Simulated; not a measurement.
## Single-point calculation of Ga

System: Ga (Cmce, 4 atoms in the cell).
Method: DFT, LDA, PAW with the program's default frozen-core files, scalar-relativistic, no spin polarisation.

It belongs to a series of runs on one base structure; here: PAW files. Figures and captions count atoms from 1; the log counts them from 0 in places.

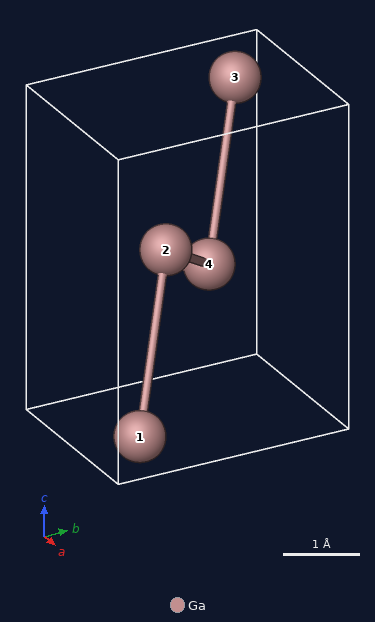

*The input geometry (ball-and-stick view of the cell of the calculation, seen slightly off an axis; atoms are numbered from 1 in the order of the input).*

Near neighbours in the crystal (not all of them lie inside the picture): Ga has 7 Ga at 2.45 to 2.73 Å.

### Input
```yaml
crystal:
  lattice:
    - [2.2101209123, -3.7431841367, 0.0]
    - [2.2101209123, 3.7431841367, 0.0]
    - [0.0, 0.0, 4.4397448252]
  atoms:
    - { symbol: Ga, position: [0.8439600512, 0.1560399488, 0.0846875107] }
    - { symbol: Ga, position: [0.6560399488, 0.3439600512, 0.5846875107] }
    - { symbol: Ga, position: [0.1560399488, 0.8439600512, 0.9153124893] }
    - { symbol: Ga, position: [0.3439600512, 0.6560399488, 0.4153124893] }
kpoints:
  mp_grid: { grid: [13, 13, 11] }
scf:
  occupations: { method: fermi_dirac, width: 0.05 }
hamiltonian:
  xc: lda
  pseudopotentials: { kind: paw }
output:
  forces: true
  stress: true
  eigenvalues: true
```

Hardware: 4 threads of Intel Xeon (Sapphire Rapids), 64 GiB of memory available, shared host.

Launched with:
```bash
dft run input.yaml --threads 4 --pin off --max-ram 10240MiB --backend cpu --events-out ev --progress --plain --runs-dir out
```

### The program's output
```
Engine: dft, x86_64-unknown-linux-gnu
Pseudopotentials: kind: paw
Pseudopotential: Ga, paw, valence charge 13, recommended cutoff 420 eV (normal), Ga.paw
Functional definition: SPW92
  exchange = slater_x
  correlation = pw_c
Crystal: 4 atoms, lattice volume = 73.459 Å³
Basis set: ecut = 420 eV, 1477 PW (Γ)
Bands: 32, of which v1, the nominal top of the filled ones, is band 26 counted from 1 (25 counted from 0)
Symmetry: 8 space group operations
Space group: Cmce (ITA 64), of the structure as read, at distance tolerance 4.2e-5 Å
k-points: 294 of 1859
Non-local potential: Ga, projectors of the file, l = 0: 2, l = 1: 2, l = 2: 3, l = 3: 1
PAW form: soft (Blöchl's): semilocal exchange-correlation on the pseudo side does not see the compensation charge
PAW frozen core: Ga, regenerated for the run's functional, and the local potential with it (the file was generated under x = pbe(κ = 0.804, μ = 0.2195149727645171), c = pbe(β = 0.06672455060314922))
PAW one-centre angular grid: Ga, 590 points (default); XC on 64 Gauss nodes
Initial density: superposition of atomic densities (neutral atoms: chi_scale 0, normalization atom), corrected by the library's trained network
Initial wavefunctions: pseudopotential atomic-orbital guess
Functional: x = slater, c = lda
SCF iter   1: F=—  HF=-14827.932577 eV  |F-HF|=—  |Δ(HF+E_count)|=         —  Δρ=5.80e-3  dr2=8.39e-3  ethr=1.77e-3  ⟨swp⟩=5.9  Hψ=35831  notcnv=0  defer=5
preconditioner: auto → Kerker (q_TF=auto, 2.576 Å⁻¹)  [metal: Δε(μ)=0.007 eV  Ē_g=16.430 eV  σ=0.050 eV  W_gap=0.03  n_scr=20 (ndim 8)  ℏωp=31.2 eV  f_vac=0.002  D(μ)=0.73/eV (n_scr^D=0)]
SCF iter   2: F=—  HF=-14827.930027 eV  |F-HF|=—  |Δ(HF+E_count)|=   2.55e-3  Δρ=2.62e-3  dr2=2.80e-3  ethr=1.61e-5  ⟨swp⟩=2.0  Hψ=19122  notcnv=0  defer=23
SCF iter   3: F=—  HF=-14827.929427 eV  |F-HF|=—  |Δ(HF+E_count)|=   5.99e-4  Δρ=1.39e-3  dr2=7.61e-4  ethr=5.38e-6  ⟨swp⟩=2.0  Hψ=16793  notcnv=0  defer=23
SCF iter   4: F=—  HF=-14827.929196 eV  |F-HF|=—  |Δ(HF+E_count)|=   2.31e-4  Δρ=2.49e-4  dr2=5.38e-5  ethr=1.46e-6  ⟨swp⟩=2.7  Hψ=17057  notcnv=0  defer=23
SCF iter   5: F=—  HF=-14827.929174 eV  |F-HF|=—  |Δ(HF+E_count)|=   2.23e-5  Δρ=5.52e-5  dr2=2.53e-6  ethr=1.04e-7  ⟨swp⟩=2.0  Hψ=16770  notcnv=0  defer=23
SCF iter   6: F=—  HF=-14827.929175 eV  |F-HF|=—  |Δ(HF+E_count)|=   4.04e-7  Δρ=1.88e-5  dr2=3.15e-7  ethr=4.86e-9  ⟨swp⟩=2.1  Hψ=16138  notcnv=0  defer=23
SCF iter   7: F=-14827.929175 eV  HF=-14827.929175 eV  |F-HF|=7.40e-9  |Δ(HF+E_count)|=   2.26e-8  Δρ=4.29e-6  dr2=1.96e-8  ethr=1.92e-10  ⟨swp⟩=6.9  Hψ=38749  notcnv=0
SCF 1 converged in 7 iterations: F = -14827.929175 eV  dr2 = 1.96e-8
  greatest PAW one-centre occupation: 0.994 electrons in one spin orbital (limit 2), on the Ga atom at site 2 (counted from 0), in its partial waves of l = 2
```

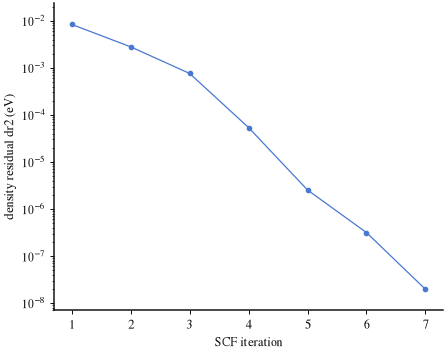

*Convergence of the self-consistent field: density residual dr2 against the SCF iteration.*

The residual falls at every step.

```
SCF converged after 7 iterations
Free energy (F): -14827.929175 eV
Harris-Foulkes:  -14827.929175 eV  (|F-HF|=7.40e-9)
Internal energy: -14827.923136 eV  (E = F + TS)
E sigma→0 (E₀):  -14827.926155 eV
Entropy (-TS):   -0.006038 eV (-1.510 meV/atom)
Fermi energy:    9.505040 eV
--- Per-component energies (eV) ---
  E_band       = -161.689684
  E_kinetic    = 466.100312
  E_local      = -7434.206391  (includes V_loc(G=0)·N_el)
  E_nonlocal   = 1698.105875
  E_hartree    = 3492.101381
  E_xc         = -278.455968
  E_vxc        = -238.103728  (∫ρ·V_xc dr)
  E_paw        = -7640.841384  (= ΣΔE_a)
  E_vpaw       = -1637.784008  (= ΣTr[D̂ρ^β])
  E_aug_tail   = -0.000494  (compensation charges beyond the density's cutoff)
  E_ewald      = -5137.640387
  E_core_change = 6.913920  (= ΣΔE_core)
  E_smearing   = -0.006038  (= −TS)
  E_closure    = 0.000000  (closes the sum)
  Σ components = -14827.929175   (vs F -14827.929175, Δ=0.00e0)
--- Forces (eV/Å), atoms counted from 1 ---
  atom   1  Ga     0.00000000    -0.00025743     0.00100316
  atom   2  Ga     0.00000000     0.00025743     0.00100316
  atom   3  Ga     0.00000000     0.00025743    -0.00100316
  atom   4  Ga     0.00000000    -0.00025743    -0.00100316
  max |Σ_I F_I| component: 0.00e0 eV/Å
--- Stress (GPa, compression-positive) ---
        0.004432       0.000000       0.000000
        0.000000       0.006067       0.000000
        0.000000       0.000000       0.002130
  P = ⅓ Tr σ = 0.0042 GPa (0.042 kbar)
--- Band table (eV; the first three rows and the last of 294) ---
  k-point 0: bands = ["-5.7707", "-5.7598", "-5.7218", "-5.7046", "-5.6813", "-5.6557", "-5.5836", "-5.5233", "-5.4969", "-5.4798", "-5.4626", "-5.4581", "-5.4412", "-5.3992", "-5.3691", "-5.3143", "-5.2527", "-5.2456", "-5.2051", "-5.1225", "-1.9855", "5.2301", "5.6226", "7.6962", "7.8733", "8.7721", "10.4587", "10.6084", "10.6224", "14.8805", "15.1336", "16.3890"]
  k-point 1: bands = ["-5.7660", "-5.7656", "-5.7163", "-5.7095", "-5.6813", "-5.6516", "-5.5865", "-5.5458", "-5.4781", "-5.4748", "-5.4744", "-5.4618", "-5.4298", "-5.3923", "-5.3796", "-5.3048", "-5.2525", "-5.2449", "-5.2062", "-5.1254", "-1.9215", "4.2234", "6.6424", "7.7617", "7.9302", "8.8176", "10.3596", "10.6240", "10.8561", "14.2636", "14.6895", "15.9208"]
  k-point 2: bands = ["-5.7720", "-5.7519", "-5.7197", "-5.7142", "-5.6809", "-5.6458", "-5.5790", "-5.5759", "-5.5067", "-5.5024", "-5.4459", "-5.4282", "-5.4162", "-5.3938", "-5.3859", "-5.2868", "-5.2518", "-5.2435", "-5.2093", "-5.1343", "-1.7292", "3.1051", "7.7676", "7.9561", "8.1010", "8.9486", "10.3146", "10.6425", "11.2360", "13.4507", "13.9195", "14.8653"]
  k-point 293: bands = ["-5.7997", "-5.7802", "-5.7040", "-5.6953", "-5.6911", "-5.6764", "-5.6342", "-5.6092", "-5.5147", "-5.4824", "-5.4091", "-5.4047", "-5.3569", "-5.3463", "-5.3436", "-5.3227", "-5.2473", "-5.2347", "-5.1991", "-5.1829", "1.3282", "1.9511", "3.8737", "4.3166", "7.8208", "8.3776", "8.5609", "8.8498", "15.8248", "16.5060", "17.7518", "18.1173"]
```

### Summary

| quantity | value |
| --- | --- |
| outcome | converged |
| space group (tolerance 0.01 Å) | Cmce (64) |
| electrons treated | 52 |
| free energy | −14827.9292 eV |
| Fermi energy | 9.505 eV |
| pressure | 0.00 GPa |
| largest force (length of the vector) | 0.001 eV/Å |
| wall time | 6.3 s (CPU time 23 s) |
| peak memory | 0.78 GiB |
